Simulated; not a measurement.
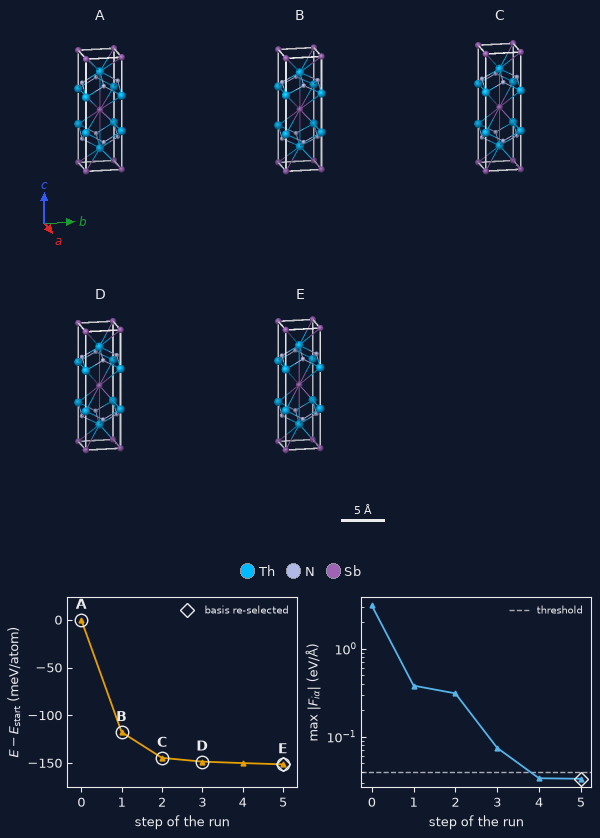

Frames of a relaxation of solid Th$_{2}$SbN$_{2}$ (built on the La2O2Te type) (coarse preliminary run), marked on the history of the run. A ball-and-stick model of the conventional cell (2 times the calculation's cell), seen slightly off an axis. Lengths and directions refer to the drawn axes.

Theory: DFT PBEsol, scalar-relativistic, plane waves, PAW. Set-up: plane-wave cutoff 420 eV; k-point mesh 6 × 6 × 6; occupations gaussian; smearing width 0.05 eV; no spin polarisation; cell relaxed at fixed volume; force threshold 0.04 eV/Å; at most 40 steps.

Q: What happens along the run?

A: After 4 accepted moves (5 points after the start) the energy has fallen by 151 meV per atom. Largest force component: 3.1 eV/Å at the start, 0.033 eV/Å at the end. The pressure goes from −14.73 to −6.09 GPa. At 1 point the geometry stayed and the basis and grid were re-selected for the new cell (energy shift of 1.3 meV per atom at most each time). The largest moves relative to the cell, 0.19 Å, are those of Th atoms. N and Sb stay in place. The drawn cell changes at constant volume: a = b 4.244 → 4.101 Å (−3.4 %), c 13.493 → 14.445 Å (+7.1 %). Near-neighbour distances that change, for instance: Sb–Th 4.615 → 4.754 Å, Sb–Th 3.681 → 3.809 Å, N–Th 2.458 → 2.348 Å. Bond angles that change, for instance: Th–N–Th 119.3° → 121.8°. The space group stays I4/mmm (No. 139). Energy changes below include the shifts from bases selected anew. From step 0 to 1: Th atoms move most (0.20 Å), energy −118 meV per atom. From step 1 to 2: energy −26.9 meV per atom. From step 2 to 3: energy −4.0 meV per atom. From step 3 to 5: energy −2.8 meV per atom.

```
step  E − E(0), meV/atom  largest force component, eV/Å  pressure, GPa                      note
   0                0.00                         3.1006         -14.73                          
   1             -117.69                         0.3808          -6.94                          
   2             -144.59                         0.3109          -6.18                          
   3             -148.55                         0.0748          -6.44                          
   4             -150.06                         0.0338          -6.17                          
   5             -151.38                         0.0333          -6.09  same geometry, new basis
```

A run of the PBEsol fixed-volume relaxation behind this (5 atoms in its input) needed 12 s of wall time on 4 threads of Arm Neoverse V2, with a peak memory of 0.52 GiB. The command was `dft run input.yaml --threads 4 --pin off --max-ram 8192MiB --backend cpu --events-out ev --progress --plain --runs-dir out`. The host was shared, so the time is rough. The program was a development build.
